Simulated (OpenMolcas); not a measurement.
# BHCl2 (SMILES ClBCl): levels of theory compared

Wanted: a comparison of 6 runs (HF/STO-3G, HF/3-21G, PBE/3-21G, B3LYP/6-31G*, MP2/aug-cc-pVDZ, CPF/ANO-XS-MB) of BHCl2. 

The calculation is run with OpenMolcas 26.06.

8 further runs of the same task are left out: 2 that didn't finish, 6 set aside as unsound or not needed.

## (1) Starting point

BHCl2 has 4 atoms, charge 0, and is taken as a singlet. SMILES: `ClBCl`. The coordinates come from a GFN2-xTB relaxation.

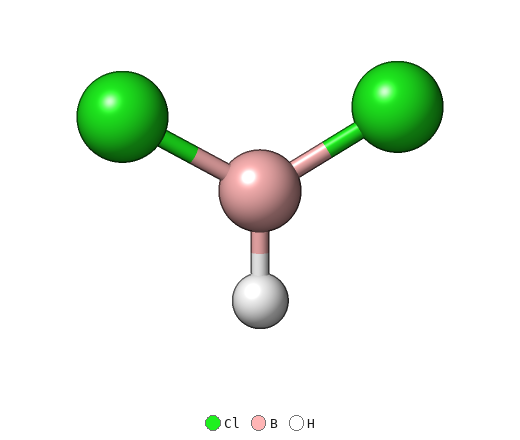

Viewed from a chosen angle; chlorine green, boron pink, hydrogen white.

## (2) Energy and forces at HF/STO-3G (run 1)

Contents of coord.xyz:

```xyz
4

Cl    -1.497150    -0.669100    -0.016060
B      0.010160     0.117640    -0.055190
Cl     1.368780    -0.598620     0.674810
H      0.118210     1.150080    -0.603560
```

Contents of calc.input:

```
>>> EXPORT MOLCAS_PRINT=2

&GATEWAY
 BasLib=$CurrDir
 Coord=coord.xyz
 Basis=STO-3G
 Group=NoSym

&SEWARD

&SCF
 Thresholds=1e-10 1e-07 1e-07 1e-05
 PrOrbitals=1 1

&ALASKA
```

The basis set STO-3G is read from a file made from the Basis Set Exchange's data (not shown).

The run is started by

```bash
$ export MOLCAS_MEM=1860
$ pymolcas calc.input > calc.log
```

What it wrote:

```text
--- Start Module: gateway ---
[...]
--- Stop Module: gateway /rc=_RC_ALL_IS_WELL_ ---
[...]
      Basis functions           24
[...]
--- Start Module: scf ---
[...]
       Convergence after  11 Iterations
[...]
::    Total SCF energy                               -934.1778050449
[...]
      Total spin, S                                     0.0000000000
[...]
      Total electronic charge=   40.000000
      Total            charge=   -0.000000
[...]
      Dipole Moment (debye):
      Origin of the operator (angstrom)=   -0.0520   -0.5110    0.2662
                   X=  1.0104E-01               Y=  1.0704E+00               Z= -5.2949E-01           Total=  1.1985E+00
      Quadrupole Moment (debye*angstrom):
[...]
--- Stop Module: scf /rc=_RC_ALL_IS_WELL_ ---
--- Start Module: alaska ---
[...]
 *              Molecular gradients               *
 **************************************************
  Irreducible representation: a
 ------------------------------------------------------------------------------------------
                              X                       Y                       Z
 ------------------------------------------------------------------------------------------
  CL1               4.50414896262465E-02    1.95015431169754E-02    4.19746174875169E-04
  B2               -4.79811926963808E-03   -4.38662704875235E-02    2.44202082967191E-02
  CL3              -4.12762495203118E-02    1.75577793693682E-02   -2.04858133441226E-02
  H4                1.03287916365524E-03    6.80694800117720E-03   -4.35414112747390E-03
 ------------------------------------------------------------------------------------------
--- Stop Module: alaska /rc=_RC_ALL_IS_WELL_ ---
[...]
```

Wall time 1.9 s (1 thread of Arm Neoverse V1, shared host); peak memory 0.37 GiB.

## (3) Energy and forces at HF/3-21G (run 2)

Contents of run.inp:

```
&GATEWAY
  BasLib = $CurrDir
  Coord
  4
  angstrom
  Cl      -1.497150      -0.669100      -0.016060
  B        0.010160       0.117640      -0.055190
  Cl       1.368780      -0.598620       0.674810
  H        0.118210       1.150080      -0.603560
  Basis = 3-21G
  Group = NoSym

&SEWARD

&SCF
  Thresholds = 1e-10 1e-07 1e-07 1e-05
  PrOrbitals = 1 2

&ALASKA
```

The basis set 3-21G is read from a file made from the Basis Set Exchange's data (not shown).

The run is started by

```bash
$ export MOLCAS_MEM=1860
$ pymolcas run.inp > run.log
```

What it wrote:

```text
--- Start Module: gateway ---
[...]
--- Stop Module: gateway /rc=_RC_ALL_IS_WELL_ ---
[...]
      Basis functions           37
[...]
--- Start Module: scf ---
[...]
       Convergence after  12 Iterations
[...]
::    Total SCF energy                               -939.7697351840
[...]
      Total spin, S                                     0.0000000000
[...]
      Total electronic charge=   40.000000
      Total            charge=   -0.000000
[...]
      Dipole Moment (debye):
      Origin of the operator (angstrom)=   -0.0520   -0.5110    0.2662
                   X=  1.0403E-01               Y=  1.0823E+00               Z= -5.4202E-01           Total=  1.2149E+00
      Quadrupole Moment (debye*angstrom):
[...]
--- Stop Module: scf /rc=_RC_ALL_IS_WELL_ ---
--- Start Module: alaska ---
[...]
 *              Molecular gradients               *
 **************************************************
  Irreducible representation: a
 ------------------------------------------------------------------------------------------
                              X                       Y                       Z
 ------------------------------------------------------------------------------------------
  CL1               4.19980623656357E-02    1.68587688935435E-02    1.10158805347593E-03
  B2               -3.69286018046999E-03   -3.31934260154627E-02    1.87288334552811E-02
  CL3              -3.87346402072346E-02    1.50270021981864E-02   -1.84438155600875E-02
  H4                4.29438022067907E-04    1.30765492373630E-03   -1.38660594867690E-03
 ------------------------------------------------------------------------------------------
--- Stop Module: alaska /rc=_RC_ALL_IS_WELL_ ---
[...]
```

Wall time 2.1 s (1 thread of Arm Neoverse V1, shared host); peak memory 0.37 GiB.

Runs 3 to 5 aren't shown in full; the table further down has their settings and results.

## (4) The energy at CPF/ANO-XS-MB (DKH3) (run 6)

Contents of test.input:

```
&GATEWAY
 XBAS
 Cl.ANO-XS-MB
 B.ANO-XS-MB
 H.ANO-XS-MB
 End of Basis
 ZMAT
 Cl1
 B2 1 1.700728
 Cl3 2 1.700522 1 120.22268
 H4 2 1.174017 3 119.82734 1 -178.95802
 End of ZMAT
 FINITE

&SEWARD
 RELATIVISTIC
 R03O02
 EXPERT

&SCF
 ITERATIONS
 50
 PRORBITALS
 1 1

&MOTRA
 FROZEN
 11

&GUGA
 ELECTRONS
 18
 SPIN
 1
 INACTIVE
 9
 ACTIVE
 0
 CIALL
 1

&CPF
 CPF
```

The run is started by

```bash
$ export MOLCAS_MEM=1860
$ pymolcas test.input > test.log
```

What it wrote:

```text
--- Start Module: gateway ---
[...]
--- Stop Module: gateway /rc=_RC_ALL_IS_WELL_ ---
[...]
 ###    WARNING:  EXPERT option is ON!                                       ###
 ###############################################################################
               SEWARD will generate:
[...]
      Basis functions           24
[...]
       Convergence after   8 Iterations
[...]
::    Total SCF energy                               -946.8963893135
[...]
      Total spin, S                                     0.0000000000
[...]
      *** WARNING: Default frozen orbitals is overwritten by user input.
      *** Default values:  11
[...]
--- Start Module: guga ---
[...]
--- Stop Module: guga /rc=_RC_ALL_IS_WELL_ ---
--- Start Module: cpf ---
[...]
      Active orbitals                            0       0
[...]
      Spin quantum number                      0.0
[...]
     FINAL CPF ENERGY         -946.95475426
     FINAL CORRELATION ENERGY   -0.05836495  REFERENCE ENERGY    -946.89638931
[...]
      Total electronic charge=   40.000000
      Total            charge=    0.000000
[...]
      Dipole Moment (debye):
      Origin of the operator (angstrom)=    0.6145    0.0002    1.3475
                   X= -1.3653E-01               Y= -1.0085E-02               Z=  7.8537E-02           Total=  1.5783E-01
      Quadrupole Moment (debye*angstrom):
[...]
--- Stop Module: cpf /rc=_RC_ALL_IS_WELL_ ---
[...]
```

It took 2.2 s on 1 thread of Arm Neoverse V1, shared host; peak memory 0.37 GiB.

## (5) Overview of the runs

```csv
run,level,integration grid,task,energy (Eh),dipole moment (D) of the reference,HOMO energy (eV),LUMO energy (eV),wall time
1,HF/STO-3G,–,gradient,-934.177805,1.20,-11.34,5.07,1.9 s
2,HF/3-21G,–,gradient,-939.769735,1.21,-12.86,1.84,2.1 s
3,PBE/3-21G,UltraFine,gradient,-940.897470,0.54,-7.96,-2.66,5.7 s
4,B3LYP/6-31G* (spherical functions),UltraFine,gradient,-945.910398,0.46,-8.91,-1.62,9.9 s
5,MP2/aug-cc-pVDZ,–,energy,-944.730771,0.70,-12.64,1.34,6 s
6,CPF/ANO-XS-MB (DKH3),–,energy,-946.954754,0.64,-14.11,0.12,2.2 s
```

## (6) What came out

| quantity | value |
| --- | --- |
| run 6: total energy | -946.95475 Eh |
| run 6: dipole moment (mean-field density) | 0.64 D |
| run 6: HOMO energy (Hartree–Fock orbitals) | -14.11 eV |
| run 6: LUMO energy (Hartree–Fock orbitals) | 0.12 eV |
| run 6: HOMO–LUMO gap (Hartree–Fock orbitals) | 14.23 eV |
| run 6: correlation energy (11 core orbitals frozen) | -58.4 mEh |

**Reading.** Over runs 1, 2, 3, 4 the dipole moment (its size) runs from 0.46 D (B3LYP/6-31G*) to 1.21 D (HF/3-21G). The two ends differ in method and basis. Over runs 1, 2, 3, 4 the HOMO–LUMO gap runs from 5.30 eV (PBE/3-21G) to 16.41 eV (HF/STO-3G). Totals of different functionals can't be ranked against each other. Some runs of one species differ in core potentials or relativity; totals across that change don't compare. In runs 1, 6 the basis is minimal, so the values are rough. All runs together took 28 s, the longest 9.9 s.
